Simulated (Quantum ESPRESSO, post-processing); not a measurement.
# AlP/GaP(110) interfaces, stepped through the in-plane cubic lattice constant, part 5 of 10

What law, if any, do the results for AlP/GaP(110) interfaces follow against the in-plane cubic lattice constant?

Quantum ESPRESSO 7.5; plane-wave DFT, PBE, GBRV ultrasoft pseudopotentials.

So far. Step 2 (Relaxing cell and ions, 5.43 Å):  The last row is no step: it is a fresh SCF in the final cell with a new plane-wave basis, +0 meV from the row before. Step 5 (Variable-cell relaxation, 5.43 Å):  The last row is no step: it is a fresh SCF in the final cell with a new plane-wave basis, +0 meV from the row before.

The structure was built from a prototype and need not be the compound's stable phase.

**8. Self-consistent run, 5.43 Å**

The self-consistent run of this member.

System of this step: AlP/GaP(110) superlattice, 6 + 6 layers, a = 5.43 Å in the plane. The cell holds 24 atoms: 6 Al, 12 P and 6 Ga. Its edges and angles: a = 5.430 Å, b = 3.840 Å, c = 23.584 Å, α = 90.0°, β = 90.0°, γ = 90.0°. The structure's axis is c.

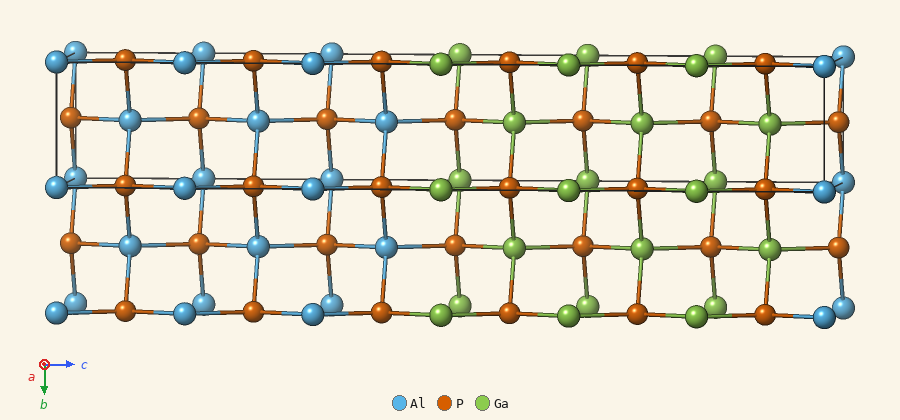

The cell of this step (aluminium blue, phosphorus orange, gallium green). 1×2×1 cells are drawn. Some periodic images of atoms are drawn too.

m0.scf.in reads:

```
&control
  prefix = 'm0.scf'
  outdir = './out'
  pseudo_dir = './pseudo'
  calculation = 'scf'
  tprnfor = .true.
/
&system
  ibrav = 0
  nat = 24
  ntyp = 3
  ecutwfc = 40
  ecutrho = 200
  occupations = 'smearing'
  smearing = 'fd'
  degauss = 0.002
/
&electrons
  conv_thr = 1e-08
  mixing_beta = 0.4
  electron_maxstep = 160
  mixing_mode = 'TF'
  mixing_ndim = 12
/
ATOMIC_SPECIES
  Al  26.9815  al_pbe_v1.uspp.F.UPF
  P   30.9738  p_pbe_v1.5.uspp.F.UPF
  Ga  69.7230  ga_pbe_v1.4.uspp.F.UPF
CELL_PARAMETERS angstrom
  5.43000000000000 0.00000000000000 0.00000000000000
  0.00000000000000 3.83958982200000 0.00000000000000
  0.00000000000000 0.00000000000000 23.58426960300000
ATOMIC_POSITIONS crystal
  Al  -0.001894485600 0.000000000000 0.000000000000
  P   0.251894485600 0.500000000000 0.000000000000
  Al  0.498105519700 0.500000000000 0.083434572498
  P   0.751894480300 0.000000000000 0.083434572498
  Al  -0.001894485600 0.000000000000 0.166869144996
  P   0.251894485600 0.500000000000 0.166869144996
  Al  0.498105519700 0.500000000000 0.250303717494
  P   0.751894480300 0.000000000000 0.250303717494
  Al  -0.001894485600 0.000000000000 0.333738289991
  P   0.251894485600 0.500000000000 0.333738289991
  Al  0.498105519700 0.500000000000 0.417172862489
  P   0.751894480300 0.000000000000 0.417172862489
  Ga  -0.001553199000 0.000000000000 0.500607434987
  P   0.251553272100 0.500000000000 0.500607434987
  Ga  0.498446688500 0.500000000000 0.583839529156
  P   0.751553238400 0.000000000000 0.583839529156
  Ga  -0.001553199000 0.000000000000 0.667071623325
  P   0.251553272100 0.500000000000 0.667071623325
  Ga  0.498446688500 0.500000000000 0.750303717494
  P   0.751553238400 0.000000000000 0.750303717494
  Ga  -0.001553199000 0.000000000000 0.833535811662
  P   0.251553272100 0.500000000000 0.833535811662
  Ga  0.498446688500 0.500000000000 0.916767905831
  P   0.751553238400 0.000000000000 0.916767905831
K_POINTS automatic
  4 6 1 0 0 0
```

The run is started by

```bash
> OMP_NUM_THREADS=1 mpirun -n 4 pw.x -nk 2 -in m0.scf.in > m0.scf.out
```

What it wrote:

```text
[banner, memory and clock lines left out]
Program PWSCF v.7.5 starts

          URL

     Message from routine setup:
     using ibrav=0 with symmetry is DISCOURAGED, use correct ibrav instead

     bravais-lattice index     =            0
     lattice parameter (alat)  =      10.2612  a.u.
     unit-cell volume          =    3318.2087 (a.u.)^3
     number of atoms/cell      =           24
     number of atomic types    =            3
     number of electrons       =       192.00
     number of Kohn-Sham states=          115
     kinetic-energy cutoff     =      40.0000  Ry
     charge density cutoff     =     200.0000  Ry
     scf convergence threshold =      1.0E-08
     mixing beta               =       0.4000
     number of iterations used =           12  TF        mixing
     Exchange-correlation=  SLA  PW   PBX  PBC
                           (   1   4   3   4   0   0   0)

     celldm(1)=  10.261213  celldm(2)=   0.000000  celldm(3)=   0.000000
     celldm(4)=   0.000000  celldm(5)=   0.000000  celldm(6)=   0.000000

     crystal axes: (cart. coord. in units of alat)
               a(1) = (   1.000000   0.000000   0.000000 )
               a(2) = (   0.000000   0.707107   0.000000 )
               a(3) = (   0.000000   0.000000   4.343328 )

     reciprocal axes: (cart. coord. in units 2 pi/alat)
               b(1) = (  1.000000  0.000000  0.000000 )
               b(2) = (  0.000000  1.414214  0.000000 )
               b(3) = (  0.000000  0.000000  0.230238 )

     PseudoPot. # 1 for Al read from file:
     ./pseudo/al_pbe_v1.uspp.F.UPF
     Pseudo is Ultrasoft + core correction, Zval =  3.0
     Generated by new atomic code, or converted to UPF format
     Using radial grid of  893 points,  3 beta functions with:
                l(1) =   0
                l(2) =   1
                l(3) =   2
     Q(r) pseudized with  8 coefficients,  rinner =    0.900   0.900   0.900
                                                       0.900   0.900

     PseudoPot. # 2 for P  read from file:
     ./pseudo/p_pbe_v1.5.uspp.F.UPF
     Pseudo is Ultrasoft + core correction, Zval =  5.0
     Generated by new atomic code, or converted to UPF format
     Using radial grid of  903 points,  6 beta functions with:
                l(1) =   0
                l(2) =   0
                l(3) =   1
                l(4) =   1
                l(5) =   2
                l(6) =   2
     Q(r) pseudized with  8 coefficients,  rinner =    1.300   1.300   1.300
                                                       1.300   1.300

     PseudoPot. # 3 for Ga read from file:
     ./pseudo/ga_pbe_v1.4.uspp.F.UPF
     Pseudo is Ultrasoft + core correction, Zval = 19.0
     Generated by new atomic code, or converted to UPF format
     Using radial grid of  871 points,  6 beta functions with:
                l(1) =   0
                l(2) =   0
                l(3) =   1
                l(4) =   1
                l(5) =   2
                l(6) =   2
     Q(r) pseudized with  8 coefficients,  rinner =    1.250   1.250   1.250
                                                       1.250   1.250

     atomic species   valence    mass     pseudopotential
     Al                3.00    26.98150     Al( 1.00)
     P                 5.00    30.97380     P ( 1.00)
     Ga               19.00    69.72300     Ga( 1.00)

      2 Sym. Ops. (no inversion) found

   Cartesian axes

     site n.     atom                  positions (alat units)
         1        Al     tau(   1) = (  -0.0018945   0.0000000   0.0000000  )
         2        P      tau(   2) = (   0.2518945   0.3535534   0.0000000  )
         3        Al     tau(   3) = (   0.4981055   0.3535534   0.3623837  )
         4        P      tau(   4) = (   0.7518945   0.0000000   0.3623837  )
         5        Al     tau(   5) = (  -0.0018945   0.0000000   0.7247674  )
         6        P      tau(   6) = (   0.2518945   0.3535534   0.7247674  )
         7        Al     tau(   7) = (   0.4981055   0.3535534   1.0871511  )
         8        P      tau(   8) = (   0.7518945   0.0000000   1.0871511  )
         9        Al     tau(   9) = (  -0.0018945   0.0000000   1.4495348  )
        10        P      tau(  10) = (   0.2518945   0.3535534   1.4495348  )
        11        Al     tau(  11) = (   0.4981055   0.3535534   1.8119185  )
        12        P      tau(  12) = (   0.7518945   0.0000000   1.8119185  )
        13        Ga     tau(  13) = (  -0.0015532   0.0000000   2.1743022  )
        14        P      tau(  14) = (   0.2515533   0.3535534   2.1743022  )
        15        Ga     tau(  15) = (   0.4984467   0.3535534   2.5358064  )
        16        P      tau(  16) = (   0.7515532   0.0000000   2.5358064  )
        17        Ga     tau(  17) = (  -0.0015532   0.0000000   2.8973107  )
        18        P      tau(  18) = (   0.2515533   0.3535534   2.8973107  )
        19        Ga     tau(  19) = (   0.4984467   0.3535534   3.2588149  )
        20        P      tau(  20) = (   0.7515532   0.0000000   3.2588149  )
        21        Ga     tau(  21) = (  -0.0015532   0.0000000   3.6203192  )
        22        P      tau(  22) = (   0.2515533   0.3535534   3.6203192  )
        23        Ga     tau(  23) = (   0.4984467   0.3535534   3.9818235  )
        24        P      tau(  24) = (   0.7515532   0.0000000   3.9818235  )

     number of k points=    12  Fermi-Dirac smearing, width (Ry)=  0.0020
                       cart. coord. in units 2pi/alat
        k(    1) = (   0.0000000   0.0000000   0.0000000), wk =   0.0833333
        k(    2) = (   0.0000000   0.2357023   0.0000000), wk =   0.1666667
        k(    3) = (   0.0000000   0.4714045   0.0000000), wk =   0.1666667
        k(    4) = (   0.0000000  -0.7071068   0.0000000), wk =   0.0833333
        k(    5) = (   0.2500000   0.0000000   0.0000000), wk =   0.1666667
        k(    6) = (   0.2500000   0.2357023   0.0000000), wk =   0.3333333
        k(    7) = (   0.2500000   0.4714045   0.0000000), wk =   0.3333333
        k(    8) = (   0.2500000  -0.7071068   0.0000000), wk =   0.1666667
        k(    9) = (  -0.5000000   0.0000000   0.0000000), wk =   0.0833333
        k(   10) = (  -0.5000000   0.2357023   0.0000000), wk =   0.1666667
        k(   11) = (  -0.5000000   0.4714045   0.0000000), wk =   0.1666667
        k(   12) = (  -0.5000000  -0.7071068   0.0000000), wk =   0.0833333

     Dense  grid:   158431 G-vectors     FFT dimensions: (  48,  36, 216)

     Smooth grid:   113495 G-vectors     FFT dimensions: (  45,  30, 180)

     Initial potential from superposition of free atoms

[...]
-7.9122  -7.9121  -7.9075  -7.9073  -7.8974  -7.8961  -7.8880  -7.8869
    -7.8760  -7.8755  -7.8645  -7.8644  -7.8548  -7.8546  -7.8480  -7.8479
    -3.8909  -3.8894  -3.7138  -3.7131  -3.7004  -3.6999  -3.3258  -3.3256
    -3.3068  -3.3065  -3.0273  -3.0265   0.0281   0.0283   0.3258   0.3267
     0.4349   0.4353   0.9855   0.9856   1.0346   1.0348   1.0881   1.0898
     3.0675   3.0682   3.0722   3.0726   3.3960   3.3960   3.4984   3.4985
     3.7836   3.7838   3.7898   3.7898   4.2032   4.2032   4.2050   4.2051
     4.3217   4.3217   4.7130   4.7132   4.7181   4.7182   5.1488   5.1490
     8.6107   8.6117   8.7182   8.7183   9.0111   9.0135   9.0998   9.1010
     9.2663   9.2668   9.3861   9.3867   9.6095   9.6105  10.6044  10.6057
    10.6137  10.6138  10.8644

          k =-0.5000 0.0000 0.0000 ( 14160 PWs)   bands (ev):

   -87.5363 -87.5351 -87.5324 -87.5316 -87.5311 -87.5301 -87.5122 -87.5116
   -87.5097 -87.5091 -87.5085 -87.5080 -87.5076 -87.5074 -87.5047 -87.5045
   -87.5039 -87.5037  -8.0399  -8.0391  -8.0300  -8.0292  -8.0260  -8.0250
    -7.9673  -7.9655  -7.9568  -7.9553  -7.9397  -7.9392  -7.9378  -7.9373
    -7.9317  -7.9316  -7.9316  -7.9315  -7.8966  -7.8951  -7.8781  -7.8765
    -7.8757  -7.8753  -7.8635  -7.8633  -7.8549  -7.8544  -7.8497  -7.8496
    -4.8082  -4.8069  -4.5961  -4.5947  -4.4838  -4.4830  -4.1671  -4.1664
    -4.1123  -4.1117  -3.8545  -3.8535   0.1011   0.1015   0.7971   0.7975
     0.9154   0.9157   2.1669   2.1674   2.2332   2.2332   3.0531   3.0534
     4.6013   4.6019   4.7022   4.7027   4.7311   4.7317   4.8492   4.8505
     4.9669   4.9680   5.0081   5.0090   5.0846   5.0850   5.1071   5.1074
     5.2027   5.2035   5.2532   5.2540   5.4055   5.4063   5.4079   5.4087
     8.4154   8.4170   8.7226   8.7230   8.9899   8.9915   9.2180   9.2183
     9.4096   9.4099   9.4876   9.4886  10.1511  10.1520  10.6487  10.6507
    10.6721  10.6729  10.8314

          k =-0.5000 0.2357 0.0000 ( 14142 PWs)   bands (ev):

   -87.5363 -87.5351 -87.5325 -87.5315 -87.5311 -87.5300 -87.5122 -87.5116
   -87.5097 -87.5092 -87.5084 -87.5079 -87.5076 -87.5074 -87.5047 -87.5046
   -87.5038 -87.5036  -8.0421  -8.0414  -8.0320  -8.0316  -8.0262  -8.0249
    -7.9712  -7.9690  -7.9526  -7.9513  -7.9389  -7.9383  -7.9340  -7.9336
    -7.9317  -7.9316  -7.9280  -7.9279  -7.8935  -7.8920  -7.8825  -7.8809
    -7.8721  -7.8717  -7.8625  -7.8622  -7.8594  -7.8589  -7.8530  -7.8528
    -4.6109  -4.6095  -4.4064  -4.4050  -4.3146  -4.3138  -3.9848  -3.9842
    -3.9451  -3.9446  -3.6880  -3.6871   0.2266   0.2270   0.8859   0.8865
     1.0445   1.0447   1.9291   1.9300   2.0713   2.0715   2.4033   2.4044
     3.7195   3.7215   3.7583   3.7593   3.8135   3.8143   3.8517   3.8527
     4.1686   4.1690   4.7342   4.7344   4.7460   4.7463   5.0305   5.0308
     5.2558   5.2571   5.2807   5.2825   5.3634   5.3644   5.3860   5.3870
     9.1499   9.1524   9.4577   9.4592   9.5647   9.5669   9.8320   9.8329
    10.1370  10.1375  10.2556  10.2569  10.6513  10.6524  10.7677  10.7682
    10.7812  10.7814  11.0341

          k =-0.5000 0.4714 0.0000 ( 14170 PWs)   bands (ev):

   -87.5364 -87.5352 -87.5325 -87.5314 -87.5311 -87.5299 -87.5123 -87.5117
   -87.5098 -87.5092 -87.5084 -87.5078 -87.5076 -87.5075 -87.5047 -87.5046
   -87.5037 -87.5035  -8.0516  -8.0511  -8.0429  -8.0426  -8.0355  -8.0344
    -7.9721  -7.9695  -7.9456  -7.9445  -7.9358  -7.9351  -7.9301  -7.9299
    -7.9267  -7.9266  -7.9149  -7.9148  -7.8905  -7.8890  -7.8860  -7.8845
    -7.8683  -7.8679  -7.8631  -7.8626  -7.8581  -7.8579  -7.8573  -7.8571
    -4.1243  -4.1227  -3.9411  -3.9401  -3.9029  -3.9021  -3.5404  -3.5403
    -3.5377  -3.5376  -3.2728  -3.2721   0.3093   0.3098   0.6291   0.6306
     0.7048   0.7055   1.1818   1.1826   1.2363   1.2367   1.2957   1.2976
     2.7469   2.7485   2.7642   2.7644   2.8917   2.8928   3.6894   3.6896
     3.6938   3.6938   4.0819   4.0823   4.6392   4.6393   4.6438   4.6440
     5.0225   5.0227   5.0306   5.0309   5.2778   5.2780   5.2859   5.2863
     8.7978   8.7996   9.4716   9.4732   9.6168   9.6179   9.7931   9.7935
     9.8392   9.8395  10.3695  10.3703  10.8466  10.8475  11.0222  11.0225
    11.0837  11.0846  11.1724

          k =-0.5000-0.7071 0.0000 ( 14220 PWs)   bands (ev):

   -87.5364 -87.5352 -87.5325 -87.5315 -87.5311 -87.5300 -87.5123 -87.5117
   -87.5098 -87.5092 -87.5085 -87.5079 -87.5077 -87.5075 -87.5048 -87.5046
   -87.5038 -87.5037  -8.0579  -8.0574  -8.0501  -8.0498  -8.0434  -8.0423
    -7.9708  -7.9682  -7.9425  -7.9414  -7.9353  -7.9348  -7.9271  -7.9269
    -7.9239  -7.9238  -7.9085  -7.9083  -7.8940  -7.8926  -7.8813  -7.8798
    -7.8720  -7.8716  -7.8592  -7.8590  -7.8580  -7.8574  -7.8534  -7.8533
    -3.8049  -3.8033  -3.6369  -3.6365  -3.6320  -3.6316  -3.2776  -3.2772
    -3.2494  -3.2489  -2.9843  -2.9834  -0.0108  -0.0097   0.0646   0.0647
     0.0838   0.0852   0.6317   0.6325   0.8690   0.8707   1.0375   1.0385
     2.8541   2.8556   2.8720   2.8722   2.9378   2.9384   3.1715   3.1715
     4.0056   4.0076   4.0199   4.0209   4.0732   4.0742   4.0868   4.0886
     4.9681   4.9681   4.9766   4.9770   5.1950   5.1956   5.3568   5.3568
     8.2784   8.2795   9.4167   9.4168   9.5104   9.5110  10.1842  10.1845
    10.2592  10.2603  10.5469  10.5473  10.6163  10.6168  10.9168  10.9169
    10.9707  10.9715  11.0125

     the Fermi energy is     7.0828 ev

!    total energy              =   -2719.42218147 Ry
     estimated scf accuracy    <          5.5E-09 Ry
     smearing contrib. (-TS)   =      -0.00000000 Ry
     internal energy E=F+TS    =   -2719.42218147 Ry

     The total energy is F=E-TS. E is the sum of the following terms:
     one-electron contribution =   -5364.28026012 Ry
     hartree contribution      =    2749.77056118 Ry
     xc contribution           =    -388.41842426 Ry
     ewald contribution        =     283.50594173 Ry

     convergence has been achieved in  28 iterations

     Forces acting on atoms (cartesian axes, Ry/au):

     atom    1 type  1   force =     0.00092375    0.00000000   -0.00017345
     atom    2 type  2   force =    -0.00253415    0.00000000    0.00227626
     atom    3 type  1   force =     0.00004921    0.00000000   -0.00030986
     atom    4 type  2   force =     0.00007430    0.00000000    0.00021529
     atom    5 type  1   force =     0.00004892    0.00000000   -0.00004248
     atom    6 type  2   force =    -0.00015336    0.00000000   -0.00003709
     atom    7 type  1   force =     0.00008150    0.00000000    0.00007075
     atom    8 type  2   force =    -0.00015500    0.00000000    0.00002536
     atom    9 type  1   force =     0.00004452    0.00000000    0.00038300
     atom   10 type  2   force =     0.00001786    0.00000000   -0.00015130
     atom   11 type  1   force =     0.00053181    0.00000000    0.00101799
     atom   12 type  2   force =    -0.00210694    0.00000000   -0.00133185
     atom   13 type  3   force =    -0.00035464    0.00000000    0.00098106
     atom   14 type  2   force =     0.00207189    0.00000000   -0.00204381
     atom   15 type  3   force =    -0.00010672    0.00000000    0.00028772
     atom   16 type  2   force =    -0.00017214    0.00000000   -0.00029580
     atom   17 type  3   force =    -0.00001580    0.00000000    0.00001429
     atom   18 type  2   force =     0.00017347    0.00000000    0.00009593
     atom   19 type  3   force =    -0.00005033    0.00000000    0.00007900
     atom   20 type  2   force =     0.00017432    0.00000000   -0.00010876
     atom   21 type  3   force =    -0.00008800    0.00000000   -0.00033236
     atom   22 type  2   force =    -0.00008770    0.00000000    0.00020375
     atom   23 type  3   force =     0.00000733    0.00000000   -0.00185047
     atom   24 type  2   force =     0.00162588    0.00000000    0.00102683

     Total force =     0.006128     Total SCF correction =     0.000364

     XML data file, charge density, pseudopotentials, collected wavefunctions

                                        0.00s GPU  (     948 calls)
```

The job ended after 6.8 min (4 MPI ranks of Arm Neoverse V2, shared host; peak memory 1.4 GiB; 27 min of CPU time).

Read from the output:

```
free energy  : -36999.6237 eV
Fermi energy : 7.083 eV
```

**9. Potential by pp.x, 5.43 Å**

m0.pot.in reads:

```
&inputpp
  prefix = 'm0.scf'
  outdir = './out'
  filplot = 'm0.pot.dat'
  plot_num = 11
/
```

The run is started by

```bash
> OMP_NUM_THREADS=1 mpirun -n 4 pp.x -in m0.pot.in > m0.pot.out
```

What it wrote:

```text
[banner, memory and clock lines left out]
Program POST-PROC v.7.5 starts

          URL

     ./out/m0.scf.save/

     IMPORTANT: XC functional enforced from input :
     Exchange-correlation= PBE
                           (   1   4   3   4   0   0   0)
     Any further DFT definition will be discarded
     Please, verify this is what you really want

     Calling punch_plot, plot_num =  11
     Writing data to file  m0.pot.dat
     Message from routine chdens:
     namelist plot not found or invalid, exiting
```

It took 1.3 s on 4 MPI ranks; peak memory 0.16 GiB; 4.7 s of CPU time.

The potential energy, planar mean oscillates, so the rows of the table below give means over windows of 1.97 Å about each position, cut where the curve ends. Its maxima inside the range that stand out by 2 % of the span (Å: eV): 1.0: -0.498, 2.9: -0.497, 4.9: -0.499, 6.9: -0.498, 8.8: -0.499, 10.8: -0.399, 12.8: -0.330, 14.7: -0.335, 16.7: -0.333, 18.7: -0.334, 20.6: -0.328, 22.6: -0.426. Its minima: 2.0: -9.80, 3.9: -9.81, 5.9: -9.80, 7.9: -9.80, 9.8: -9.79, 11.8: -10.2, 13.8: -10.2, 15.7: -10.2, 17.7: -10.2, 19.7: -10.2, 21.6: -10.2.

Electrostatic potential energy of an electron; zero at the Fermi level. The potential energy, planar mean by z; means over each step:

| z (Å) | potential energy, planar mean (eV) |
| --- | --- |
| 0.98 | -4.90 |
| 2.96 | -4.90 |
| 4.93 | -4.90 |
| 6.90 | -4.90 |
| 8.87 | -4.90 |
| 10.84 | -4.99 |
| 12.80 | -5.11 |
| 14.78 | -5.12 |
| 16.75 | -5.12 |
| 18.71 | -5.12 |
| 20.69 | -5.12 |
| 22.66 | -4.59 |

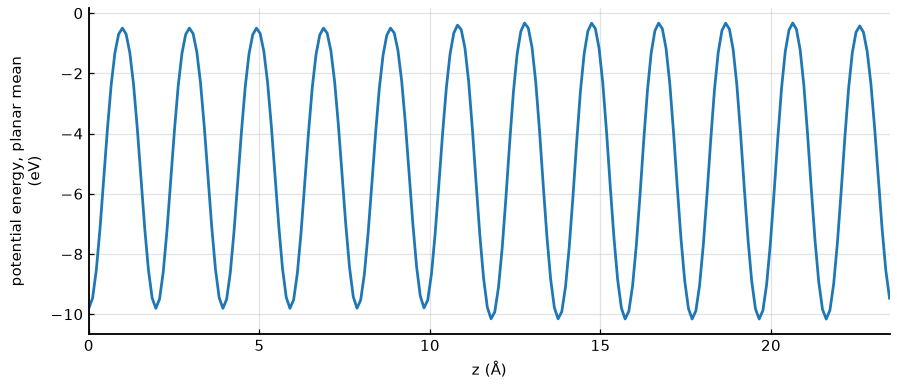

Potential energy, planar mean, plotted against z.

**10. The line-up**

Bulk edges are hung on the mean potential of each side.

Read from the output:

- mean potential in the stack, first crystal: 2.185 eV
- valence top over the bulk's mean potential, first crystal: 3.908 eV
- conduction bottom over the bulk's mean potential, first crystal: 5.346 eV
- slope of the running mean in the stack, first crystal: -8.08e-5 eV/Å
- period along the stack, first crystal: 3.935 Å
- mean potential in the stack, second crystal: 1.983 eV
- valence top over the bulk's mean potential, second crystal: 4.579 eV
- conduction bottom over the bulk's mean potential, second crystal: 6.022 eV
- slope of the running mean in the stack, second crystal: -1.61e-4 eV/Å
- period along the stack, second crystal: 3.926 Å

(Continued in part 6 of 10.)

[Logs are printed without paths, hosts, clocks, repeated set-up lines and the standing remarks that a program may print on its own settings, such as how far it seeks lower states.]

[Hosts, paths, dates, database ids (printed as entryN), source tags and the programs' standing remarks are cut or masked in the printed files.]

[Maps of the electrostatic potential energy from the unnamed code leave out the sawtooth potential of an applied field or a dipole correction, so their vacuum need not be flat; planar profiles and work functions include it.]
